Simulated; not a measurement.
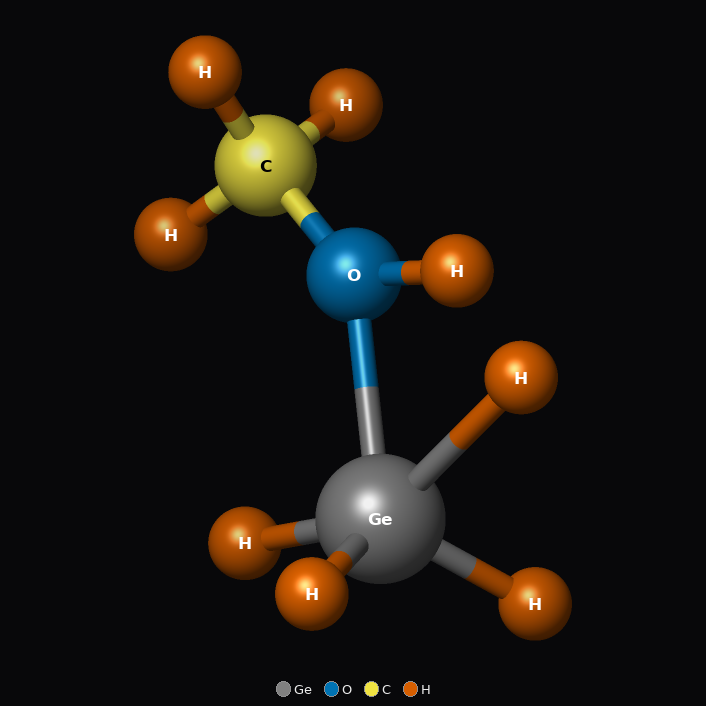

Geometry: start. Properties computed with RKS PBE0-D4/def2-SVP.

What is the dipole moment?

2.05 D.

Time and hardware: a run of the PBE0-D4/def2-SVP calculation behind this (11 atoms in its input) needed 60 s of wall time on 4 threads of Arm Neoverse V1. The host was shared, and the program was a development build.
